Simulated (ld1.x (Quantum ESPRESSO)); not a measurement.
**An ultrasoft potential for gallium, from input to tests**

Do these settings give a usable potential? It is generated, then checked for transferability, scattering, ghosts and hardness.

Method: ld1.x (Quantum ESPRESSO) 7.5, LDA (PW92), scalar-relativistic.

## 1. Starting point

Typed settings, in words:

```json
{
 "element": "gallium (Ga, Z = 31)",
 "type": "ultrasoft",
 "frozen core": "[Ar]",
 "valence charge": "13",
 "reference configuration": "3d10 4s2 4p1",
 "partial waves": "4s (bound): rcut 1.65, rcutus 2.05 bohr; 4s channel at 1 Ry: rcut 1.65, rcutus 2.05 bohr; 4p (bound): rcut 1.65, rcutus 2.20 bohr; 4p channel at 0.5 Ry: rcut 1.65, rcutus 2.20 bohr; 3d (bound): rcut 0.95, rcutus 1.25 bohr; 3d channel at 0.65 Ry: rcut 0.95, rcutus 1.25 bohr",
 "local potential": "all-electron potential smoothed inside 1.20 bohr (lloc = -1)",
 "core correction": "not asked for",
 "augmentation charge": "PSQ, inside the norm-conserving radii"
}
```

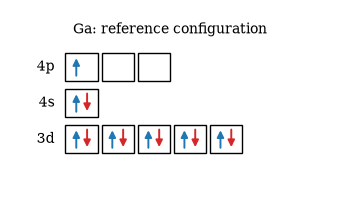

The outer shells as boxes. The arrows follow Hund's rule for the drawing; the calculation itself is spin-unpolarised.

The nodes and maxima of the atom's own shells, from an earlier all-electron run, set the scale for the radii.

All-electron outer shells of the reference configuration (LDA (PW92), scalar-relativistic, ld1.x):

```tsv
shell	level (eV)	outermost node (bohr)	outermost maximum (bohr)
3s	-147.44	0.27	0.56
3p	-98.66	0.24	0.56
3d	-19.41	–	0.53
4s	-9.17	0.81	1.87
4p	-2.73	0.87	2.53
```

## 2. Generation

Ga.in reads:

```
 &input
   title='Ga', zed=31., rel=1, dft='PW', iswitch=3,
   config='[Ar] 3d10 4s2 4p1',
   nld=3, rlderiv=2.40, eminld=-3.0, emaxld=5.0, deld=0.02
 /
 &inputp
   pseudotype=3, tm=.true., lloc=-1, rcloc=1.20,
   nlcc=.false.,
   which_augfun='PSQ', rmatch_augfun_nc=.true.,
   file_pseudopw='Ga.UPF', file_wfcaegen='ae.wfc', file_wfcncgen='nc.wfc', file_beta='beta', file_chi='chi', file_wfcusgen='us.wfc'
 /
6
4S  1  0   2.00   0.00  1.65  2.05  0.0
4S  1  0   0.00   1.00  1.65  2.05  0.0
4P  2  1   1.00   0.00  1.65  2.20  0.0
4P  2  1   0.00   0.50  1.65  2.20  0.0
3D  3  2  10.00   0.00  0.95  1.25  0.0
3D  3  2   0.00   0.65  0.95  1.25  0.0
 &test
   configts(1)='3d10 4s2 4p1'
 /
```

On the command line:

```
$ ld1.x < Ga.in > Ga.out
```

The output, Ga.out (without the banner and most projector matrices):

```text
     Program LD1 v.7.5
     --------------------------- All-electron run ----------------------------

     Ga
     scalar relativistic calculation

     atomic number is 31.00
     dft =PW   lsd =0 sic =0 latt =0  beta=0.20 tr2=1.0E-14
     Exchange-correlation= PW
                           (   1   4   0   0   0   0   0)
     mesh =1205 r(mesh) = 101.09016 a.u. xmin = -7.00 dx = 0.01250
     1 Ry =  13.60569312 eV, c = 137.03599908

     n l     nl                  e(Ry)          e(Ha)          e(eV)
     1 0     1S 1( 2.00)      -750.4709      -375.2355    -10210.6771
     2 0     2S 1( 2.00)       -92.6127       -46.3063     -1260.0596
     2 1     2P 1( 6.00)       -80.7168       -40.3584     -1098.2081
     3 0     3S 1( 2.00)       -10.8363        -5.4181      -147.4352
     3 1     3P 1( 6.00)        -7.2513        -3.6257       -98.6593
     3 2     3D 1(10.00)        -1.4264        -0.7132       -19.4071
     4 0     4S 1( 2.00)        -0.6740        -0.3370        -9.1703
     4 1     4P 1( 1.00)        -0.2009        -0.1004        -2.7331

     final scf error:  1.6E-15 reached in  29 iterations

     Etot =   -3882.243583 Ry,   -1941.121791 Ha,  -52820.614817 eV

     Ekin =    3946.704062 Ry,    1973.352031 Ha,   53697.644309 eV
     Encl =   -9361.625946 Ry,   -4680.812973 Ha, -127371.409759 eV
     Eh   =    1677.888875 Ry,     838.944438 Ha,   22828.841128 eV
     Exc  =    -145.210573 Ry,     -72.605287 Ha,   -1975.690495 eV

     normalization and overlap integrals

     s(1S/1S) =  1.000000  <r> =   0.0487  <r2> =    0.0032  r(max) =   0.0319
     s(2S/2S) =  1.000000  <r> =   0.2182  <r2> =    0.0562  r(max) =   0.1833
     s(2P/2P) =  1.000000  <r> =   0.1909  <r2> =    0.0447  r(max) =   0.1464
     s(3S/3S) =  1.000000  <r> =   0.6531  <r2> =    0.4929  r(max) =   0.5647
     s(3P/3P) =  1.000000  <r> =   0.6800  <r2> =    0.5460  r(max) =   0.5647
     s(3D/3D) =  1.000000  <r> =   0.8111  <r2> =    0.8645  r(max) =   0.5305
     s(4S/4S) =  1.000000  <r> =   2.3302  <r2> =    6.3244  r(max) =   1.8748
     s(4P/4P) =  1.000000  <r> =   3.3751  <r2> =   13.7520  r(max) =   2.5307

     ------------------------ End of All-electron run ------------------------

     --------------------- Generating US pseudopotential ---------------------

      Generating local potential from pseudized AE potential:
      Matching radius rcloc =   1.2000

      Local pseudo, rcloc= 1.210 Estimated cut-off energy=    16.84 Ry
      Wfc-us  4S rcutus= 2.046  Estimated cut-off energy=    10.88 Ry
      Wfc-us  4S rcutus= 2.046  Estimated cut-off energy=    14.67 Ry
      Wfc-us  4P rcutus= 2.206  Estimated cut-off energy=    15.10 Ry
      Wfc-us  4P rcutus= 2.206  Estimated cut-off energy=    16.28 Ry
      Wfc-us  3D rcutus= 1.241  Estimated cut-off energy=    76.01 Ry
      Wfc-us  3D rcutus= 1.241  Estimated cut-off energy=   123.14 Ry

     Q pseudized with Bessel functions
     Expected ecutrho=     578.7236 due to l1=  2   l2=  2

     ------------------- End of pseudopotential generation -------------------

     [... the all-electron block is printed once more ...]


     Computing logarithmic derivative in   2.39236
     Computing logarithmic derivative in   2.39236
     Computing the partial wave expansion
     R is outside the sphere for l=    0 j= 0.00
     R is outside the sphere for l=    0 j= 0.00
     R is outside the sphere for l=    1 j= 0.00
     R is outside the sphere for l=    1 j= 0.00
     R is outside the sphere for l=    2 j= 0.00
     R is outside the sphere for l=    2 j= 0.00

     ---------------------- Testing the pseudopotential ----------------------

     Ga
     scalar relativistic calculation

     atomic number is 31.00   valence charge is 13.00
     dft =PW   lsd =0 sic =0 latt =0  beta=0.20 tr2=1.0E-14
     mesh =1205 r(mesh) = 101.09016 xmin = -7.00 dx = 0.01250

     n l     nl             e AE (Ry)        e PS (Ry)    De AE-PS (Ry)
     3 2     3D   1(10.00)       -1.42640       -1.42640        0.00001
     1 0     4S   1( 2.00)       -0.67400       -0.67400        0.00000
     2 1     4P   1( 1.00)       -0.20088       -0.20088        0.00000

     eps = 7.8E-15  iter =  8

     Etot =   -3882.243583 Ry,   -1941.121791 Ha,  -52820.614817 eV
     Etotps =  -154.680530 Ry,     -77.340265 Ha,   -2104.535823 eV

     Ekin =      58.550256 Ry,      29.275128 Ha,     796.616813 eV
     Encl =    -388.182040 Ry,    -194.091020 Ha,   -5281.485711 eV
     Ehrt =     145.205361 Ry,      72.602681 Ha,    1975.619587 eV
     Ecxc =     -20.104965 Ry,     -10.052482 Ha,    -273.541984 eV
     Epseu=      49.850858 Ry,      24.925429 Ha,     678.255472 eV

     ---------------------- End of pseudopotential test ----------------------
```

It took 2 s on 1 thread of Neoverse-V1, shared host. (Generation and the later configuration tests together.)

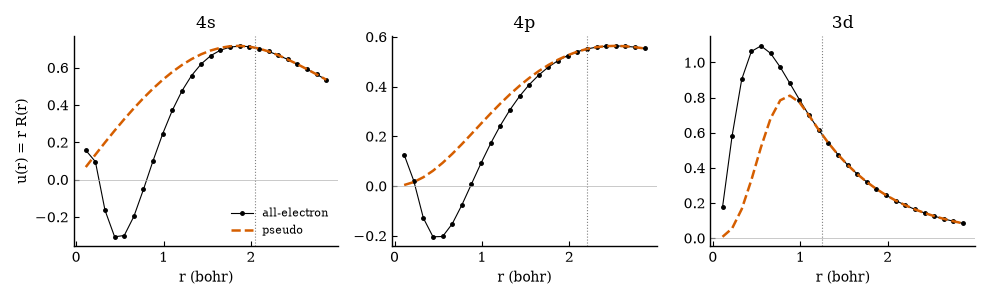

Bound waves of the atom and their pseudo partners (4s, 4p, 3d), with the matching radii dotted. The curves join 26 sampled radii, too few to resolve the innermost nodes.

(Part 1 of 2 ends here.)
